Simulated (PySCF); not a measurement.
## Electronic structure of C5H11ClSi2 in real space

```
atom    x (Å)    y (Å)    z (Å)
   C  -3.0534   1.9711  -0.4587
   C  -2.2972   0.9266  -0.3412
   C  -1.4996  -0.0953  -0.2469
   C  -1.9226  -1.3822   0.4101
  Si   0.2745  -0.0349  -0.9106
  Cl   0.5573   1.8163  -1.7188
  Si   1.8046  -0.4956   0.7764
   C   3.5655  -0.0072   0.2629
   H  -3.6902   2.1187  -1.3166
   H  -3.0825   2.7392   0.2979
   H  -1.8524  -2.2036  -0.3013
   H  -1.2634  -1.6076   1.2479
   H  -2.9460  -1.3185   0.7727
   H   0.3252  -0.9550  -2.0605
   H   1.4843   0.1871   2.0402
   H   1.7957  -1.9361   1.0801
   H   4.2816  -0.1934   1.0582
   H   3.6192   1.0482   0.0099
   H   3.8899  -0.5685  -0.6092
```

Geometry: GFN2-xTB.

Level of theory: PySCF 2.14.0, PBE0/pcSseg-1, SCF density, gas phase, non-relativistic.

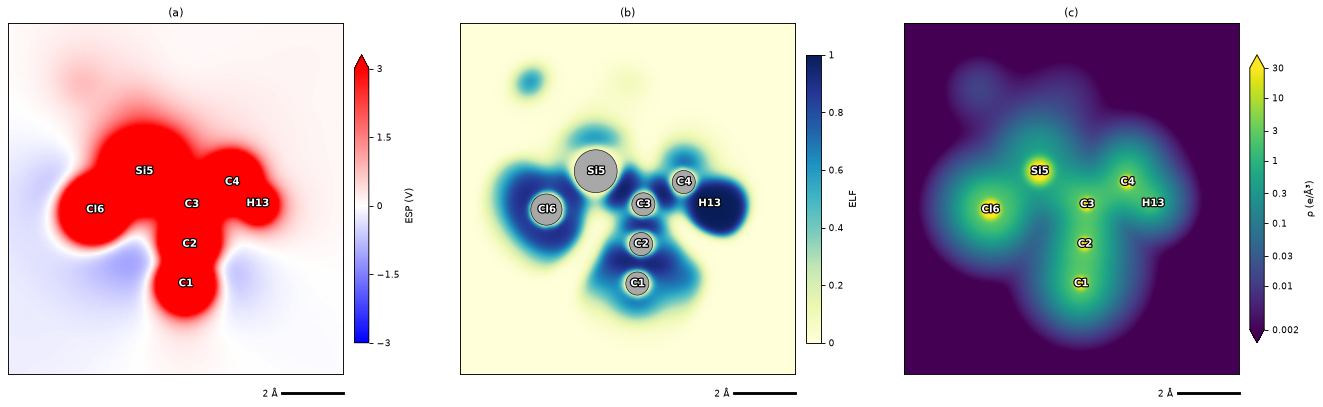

Figure 1. (a) electrostatic potential; (b) electron localisation function; (c) electron density on the plane of atoms C4, C3 and Si5. Grey discs cover the atomic cores in the ELF map.

### What do the fields say about this system?

Atoms in the plane: C, Si, Cl and H.
C–C (1.29 Å): ρ at the midpoint is about 2.4 e/Å³; the ELF peaks at about 0.90 between the atoms; a short, multiple covalent bond.
C–Si (1.90 Å): ρ at the midpoint is about 0.91 e/Å³; the ELF peaks at about 0.95 between the atoms; localised, covalent bonding.
Si–Cl (2.04 Å): ρ at the midpoint is about 0.92 e/Å³; the ELF peaks at about 0.90 between the atoms (a polar covalent bond).
C–H (1.09 Å): the density is about 2 e/Å³ at the midpoint; the ELF climbs to about 1 towards the hydrogen, as it does in any bond to H: a covalent bond by its length.
The ELF also peaks beside Cl6, away from the bonds: lone-pair regions.
In this plane, outside the dense part of the molecule, the potential is most negative (−1.1 V) near C1.

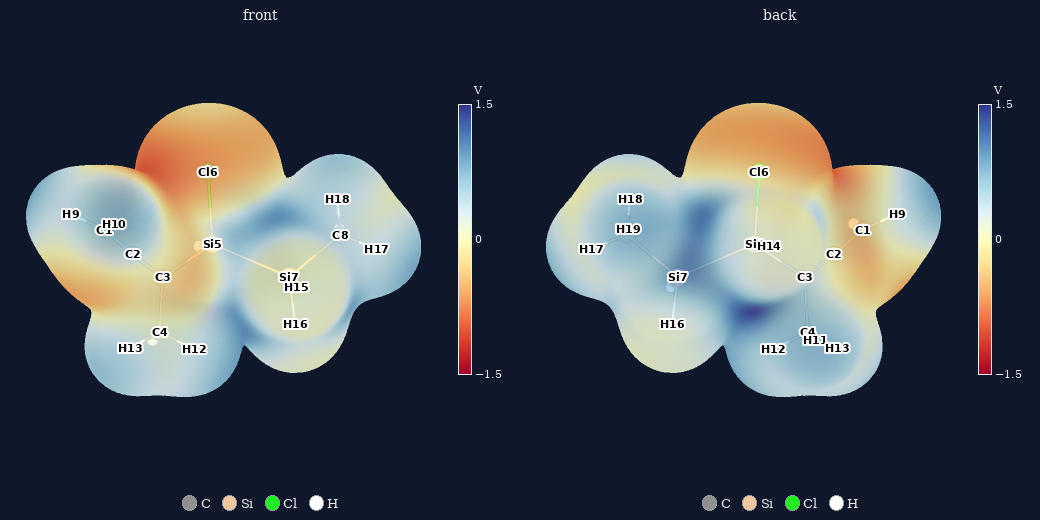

Figure 2. The molecular electrostatic potential painted on the density surface at 0.002 e/bohr³, seen from the front and from behind; the colour scale runs from red (negative) to blue (positive).

### Describe the electrostatic potential map.

The most negative region (about −0.9 V, or −21 kcal/mol for a unit charge) lies over C1 and Cl6, the most positive (about +1.3 V, or +30 kcal/mol for a unit charge) over Si5.

### What dipole moment does the calculation give?

Its dipole moment is 1.55 D.

Timing: the PBE0/pcSseg-1 NMR shielding run behind this (19 atoms in its input) needed 40 s of wall time on one thread of Arm Neoverse V2, with a peak memory of 1 GiB. The host was shared with other jobs.
